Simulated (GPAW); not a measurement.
# W2NCl2 MXene monolayer: work function by functional and basis, part 2 of 2

Aim: the work function of both faces of W2NCl2 MXene monolayer, and its spread over functionals and bases.

GPAW 26.7.0; GPAW, PAW setups; layer in a repeated cell with vacuum, relaxation of atoms and in-plane cell (the session's first sound run).

So far, upper work function (eV): step 3 (plane waves, PBE) 3.92; step 4 (revPBE) 3.81; step 5 (LDA) 4.21; step 6 (GPAW, PAW setups) 4.41.

## Step 7: Self-consistent run: xc = "RPBE"

Level of this step: GPAW, PAW setups; slab in vacuum (GPAW).

The same geometry under RPBE, to see how far the functional moves the levels against the vacuum.

Contents of run.py:

```python
import json
import numpy as np
from ase import Atoms
from gpaw import GPAW, PW

slab = Atoms(
    ['Cl', 'W', 'N', 'W', 'Cl'],
    positions=[
        [0.00000, 1.69170, 8.00000],
        [1.46506, 0.84586, 9.87600],
        [-0.00000, -0.00000, 11.31508],
        [0.00000, 1.69170, 12.75415],
        [1.46506, 0.84586, 14.63015]],
    cell=[[2.93013, 0.0, 0.0], [-1.46506, 2.53756, 0.0], [0.0, 0.0, 22.6302]],
    pbc=[True, True, False])

slab.calc = GPAW(mode=PW(500), xc='RPBE', kpts={'size': (12, 12, 1), 'gamma': True},
                 occupations={'name': 'fermi-dirac', 'width': 0.05}, nbands='160%',
                 convergence={'density': 1e-05}, maxiter=200,
                 poissonsolver={'dipolelayer': 'xy'},
                 symmetry={'tolerance': 1e-3}, txt='slab.txt')
result = {}
energy = slab.get_potential_energy()
fermi = slab.calc.get_fermi_level()
v = slab.calc.get_electrostatic_potential().mean((0, 1)) - fermi
n = slab.calc.get_pseudo_density().mean((0, 1))
L = slab.cell[2, 2]
z = np.arange(len(v)) * L / len(v)
low, high = slab.positions[:, 2].min(), slab.positions[:, 2].max()
below, above = np.interp([low - 5.8, high + 5.8], z, v)
slopes = [np.interp(x, z, np.gradient(v, z)) for x in (low - 5.8, high + 5.8)]
eps = np.array([[slab.calc.get_eigenvalues(k, s) for k in range(len(slab.calc.get_ibz_k_points()))]
                for s in range(slab.calc.get_number_of_spins())]) - fermi
top, bottom = eps[eps < 0].max(), eps[eps > 0].min()
dipole = slab.get_dipole_moment()[2]
print(f'energy {energy:.4f} eV, Fermi level {fermi:.4f} eV, dipole {dipole:.5f} e A')
print(f'potential 5.8 A off the faces, from the Fermi level: lower {below:.4f} eV, upper {above:.4f} eV')
print(f'slope of the potential there: lower {slopes[0]:.5f}, upper {slopes[1]:.5f} eV/A')
print(f'nearest levels on the mesh: {top:.4f} and {bottom:.4f} eV')
print('magnetic moment', round(slab.get_magnetic_moment(), 3))
result.update(energy=energy, fermi=fermi, dipole=dipole, below=below, above=above, slopes=slopes, edges=[top, bottom],
              z=z.tolist(), v=v.tolist(), n=n.tolist(), positions=slab.positions.tolist(),
              forces=slab.get_forces(apply_constraint=False).tolist(), moments=slab.get_magnetic_moments().tolist())
json.dump(result, open('result.json', 'w'))
```

Run with:

```console
OMP_NUM_THREADS=1 OPENBLAS_NUM_THREADS=1 python run.py
```

Output:

```text
energy -32.2342 eV, Fermi level 2.8048 eV, dipole -0.00072 e A
potential 5.8 A off the faces, from the Fermi level: lower 3.7901 eV, upper 3.8107 eV
slope of the potential there: lower -0.00050, upper 0.00050 eV/A
nearest levels on the mesh: -0.0746 and 0.0078 eV
magnetic moment 0.0
```

It took 24 s on 1 thread of AMD EPYC 9B45 (Zen 5), shared host; peak memory 0.25 GiB.

This step gave:

| Property | Result |
| --- | --- |
| dipole along the normal | -7.21e-4 e·Å |
| levels nearest the Fermi level on the mesh | -0.07458, 0.007821 eV from the Fermi level |
| upper work function | 3.811 eV |
| lower work function | 3.790 eV |

The electrostatic potential energy of an electron (without an applied field's), less the Fermi level, planar mean oscillates, so the rows of the table below give means over windows of 2.07 Å about each position, cut where the curve ends. Its maxima inside the range that stand out by 2 % of the span (Å: eV): 8.8: -4.80, 10.8: -6.89, 11.8: -6.89, 13.9: -4.79. Its minima: 8.0: -24.2, 9.9: -28.9, 11.3: -14.6, 12.7: -28.9, 14.6: -24.2.

Table of electrostatic potential energy of an electron (without an applied field's), less the Fermi level, planar mean by z; means over each step:

```csv
z (Å),"electrostatic potential energy of an electron (without an applied field's), less the Fermi level, planar mean (eV)"
1.03,3.79
3.10,3.79
5.17,3.76
7.24,-5.99
9.31,-15.9
11.38,-11.0
13.45,-15.9
15.52,-4.43
17.59,3.79
19.66,3.81
21.73,3.81
```

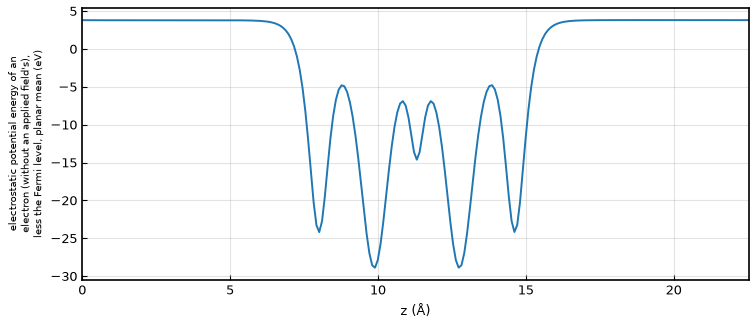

Electrostatic potential energy of an electron (without an applied field's), less the Fermi level, planar mean, plotted against z.

The upper face's work function is 3.811 eV, against 3.923 eV in the first plane-wave PBE run at this geometry.

## Step 8: OptPBE vdW: xc = "optPBE-vdW"

The same geometry under optPBE-vdW, to see how far the functional moves the levels against the vacuum (the van der Waals functionals take revPBE setups).

Edit run.py of step 7 so:

```diff
@@ -16,3 +16,3 @@
 
-slab.calc = GPAW(mode=PW(500), xc='RPBE', kpts={'size': (12, 12, 1), 'gamma': True},
+slab.calc = GPAW(mode=PW(500), xc='optPBE-vdW', kpts={'size': (12, 12, 1), 'gamma': True},
                  occupations={'name': 'fermi-dirac', 'width': 0.05}, nbands='160%',
```

Output:

```text
energy -81.1908 eV, Fermi level 2.5217 eV, dipole -0.00072 e A
potential 5.8 A off the faces, from the Fermi level: lower 4.1633 eV, upper 4.1839 eV
slope of the potential there: lower -0.00052, upper 0.00052 eV/A
nearest levels on the mesh: -0.0747 and 0.0190 eV
magnetic moment 0.0
```

The job ended after 32 s (1 thread; peak memory 0.41 GiB).

Numbers from this step:

```yaml
dipole_along_the_normal: -7.20e-4 e·Å
levels_nearest_the_fermi_level_on_the_mesh: -0.07475, 0.01895 eV from the Fermi level
upper_work_function: 4.184 eV
lower_work_function: 4.163 eV
```

The upper face's work function is 4.184 eV, against 3.923 eV in the first plane-wave PBE run at this geometry.

## Step 9: Real-space grid: mode = "fd"

A real-space grid is a second complete basis, so it checks the plane-wave result.

Edit run.py of step 8 so:

```diff
@@ -3,3 +3,3 @@
 from ase import Atoms
-from gpaw import GPAW, PW
+from gpaw import GPAW
 
@@ -16,3 +16,3 @@
 
-slab.calc = GPAW(mode=PW(500), xc='optPBE-vdW', kpts={'size': (12, 12, 1), 'gamma': True},
+slab.calc = GPAW(mode='fd', h=0.18, xc='PBE', kpts={'size': (12, 12, 1), 'gamma': True},
                  occupations={'name': 'fermi-dirac', 'width': 0.05}, nbands='160%',
```

Output:

```text
energy -35.1680 eV, Fermi level -3.9088 eV, dipole -0.00079 e A
potential 5.8 A off the faces, from the Fermi level: lower 3.8985 eV, upper 3.9191 eV
slope of the potential there: lower -0.00001, upper 0.00001 eV/A
nearest levels on the mesh: -0.0720 and 0.0063 eV
magnetic moment 0.0
```

The job ended after 1.9 min (1 thread; peak memory 0.73 GiB).

Numbers from this step:

- dipole along the normal: -7.94e-4 e·Å
- levels nearest the Fermi level on the mesh: -0.07201, 0.006333 eV from the Fermi level
- upper work function: 3.919 eV
- lower work function: 3.899 eV

The upper face's work function is 3.919 eV, against 3.923 eV in the first plane-wave PBE run at this geometry.

## Step 10: Atomic orbitals: mode = "lcao"

Atom-centred orbitals end a few angstrom from the surface, which tests how much the density's tail matters.

Edit run.py of step 9 so:

```diff
@@ -16,4 +16,4 @@
 
-slab.calc = GPAW(mode='fd', h=0.18, xc='PBE', kpts={'size': (12, 12, 1), 'gamma': True},
-                 occupations={'name': 'fermi-dirac', 'width': 0.05}, nbands='160%',
+slab.calc = GPAW(mode='lcao', basis='dzp', h=0.18, xc='PBE', kpts={'size': (12, 12, 1), 'gamma': True},
+                 occupations={'name': 'fermi-dirac', 'width': 0.05}, nbands='120%',
                  convergence={'density': 1e-05}, maxiter=200,
```

Output:

```text
energy -33.5584 eV, Fermi level -3.9188 eV, dipole -0.00079 e A
potential 5.8 A off the faces, from the Fermi level: lower 3.9085 eV, upper 3.9291 eV
slope of the potential there: lower 0.00000, upper 0.00000 eV/A
nearest levels on the mesh: -0.0730 and 0.0198 eV
magnetic moment 0.0
```

Elapsed: 3.1 min, on 1 thread; peak memory 0.33 GiB.

Numbers from this step:

| Quantity | Value |
| --- | --- |
| levels nearest the Fermi level on the mesh | -0.07296, 0.01980 eV from the Fermi level |
| upper work function | 3.929 eV |
| lower work function | 3.909 eV |

The electrostatic potential energy of an electron (without an applied field's), less the Fermi level, planar mean oscillates, so the rows of the table below give means over windows of 2.1 Å about each position, cut where the curve ends. Its maxima inside the range that stand out by 2 % of the span (Å: eV): 8.8: -4.92, 10.9: -6.85, 11.8: -6.84, 13.9: -4.91. Its minima: 8.0: -24.0, 9.9: -28.9, 11.3: -14.5, 12.8: -28.9, 14.6: -24.0.

Electrostatic potential energy of an electron (without an applied field's), less the Fermi level, planar mean against z; means over each step:

```csv
z (Å),"electrostatic potential energy of an electron (without an applied field's), less the Fermi level, planar mean (eV)"
1.05,3.91
3.15,3.91
5.25,3.89
7.35,-6.73
9.45,-15.9
11.55,-11.9
13.65,-15.9
15.75,-1.45
17.85,3.93
19.95,3.93
22.05,3.93
```

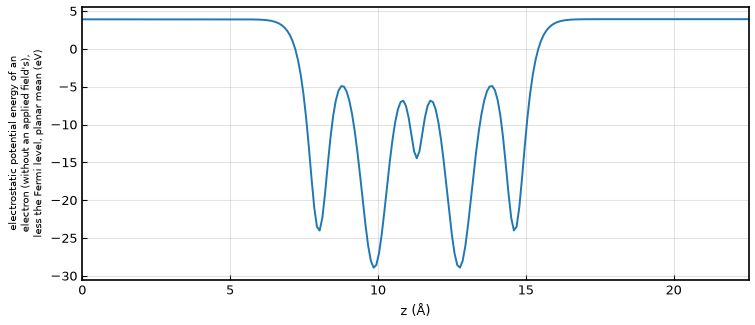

Electrostatic potential energy of an electron (without an applied field's), less the Fermi level, planar mean against z.

The upper face's work function is 3.929 eV, against 3.923 eV in the first plane-wave PBE run at this geometry.

## Step 11: All levels side by side

Times are for 1 thread of AMD EPYC 9B45 (Zen 5), shared host. Results by setting:

```csv
no.,run,upper work function (eV),lower work function (eV),time,memory (GiB)
1,pw,3.923,3.903,24 s,0.25
2,revPBE,3.807,3.787,24 s,0.25
3,LDA,4.210,4.190,23 s,0.25
4,vdW DF2,4.409,4.389,1.8 min,0.41
5,RPBE,3.811,3.790,24 s,0.25
6,optPBE vdW,4.184,4.163,32 s,0.41
7,fd,3.919,3.899,1.9 min,0.73
8,lcao,3.929,3.909,3.1 min,0.33
```

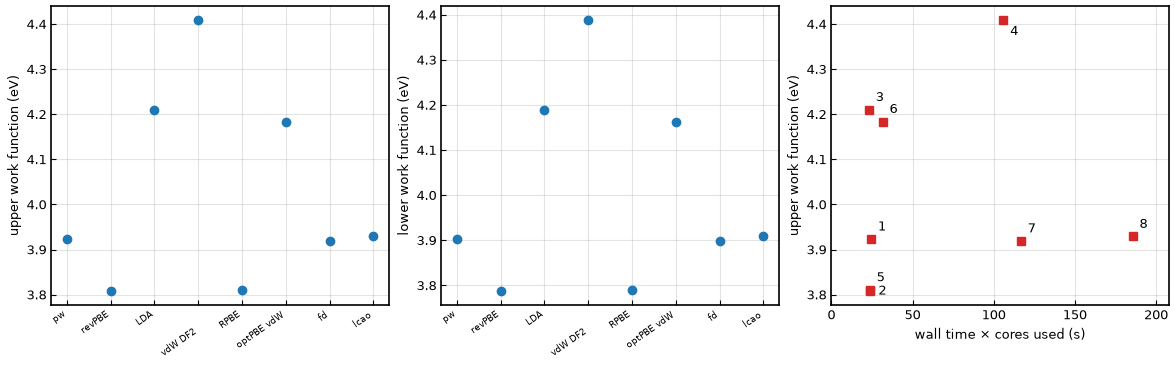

The series as plots; the last panel sets the first result against cost, with the runs numbered as in the table.

## Step 12: Side by side

Results and costs are gathered.

This step: comparison of work functions, dipole and cost (GPAW 26.7.0).

Ladder, by row:

```csv
step,code,"work function, upper (eV)","work function, lower (eV)",dipole (e Å),wall time (s),peak memory (GiB),threads
pw,GPAW,3.923,3.903,-7.22e-4,24.4,0.25,1
revPBE,GPAW,3.807,3.787,-7.21e-4,23.79,0.25,1
LDA,GPAW,4.21,4.19,-7.22e-4,23.02,0.25,1
vdW-DF2,GPAW,4.409,4.389,-7.20e-4,105.8,0.41,1
RPBE,GPAW,3.811,3.79,-7.21e-4,23.61,0.25,1
optPBE-vdW,GPAW,4.184,4.163,-7.20e-4,31.52,0.41,1
fd,GPAW,3.919,3.899,-7.94e-4,116.6,0.73,1
lcao,GPAW,3.929,3.909,-7.94e-4,185.5,0.33,1
```

## Step 13: Summary of results

* work function, upper and lower face: 3.923 and 3.903 eV
* dipole along the normal: -7.2e-4 e Å

With plane waves and PBE the work function is 3.92 eV on the upper face and 3.90 eV on the lower. Over the sound runs of the table the upper face's work function spans 3.807 (revPBE) to 4.409 eV (vdW-DF2). The starting lattice was a guess from atomic radii; the relaxation moved it by -4 %. The small printed dipole stands for a step of 18 meV from the lower to the upper face, and the probes find 21 meV; values this small are near the numerical noise of both. The cell holds an odd number of electrons, so without spin polarisation it must come out metallic and without a moment, whatever its true state. The layer's cell and atoms come from the relaxation; spin-orbit coupling and temperature are left out.

[Logs are printed without paths, hosts, clocks, repeated set-up lines and the standing remarks that a program may print on its own settings, such as how far it seeks lower states.]

[Hosts, paths, dates, database ids (printed as entryN), source tags and the programs' standing remarks are cut or masked in the printed files.]
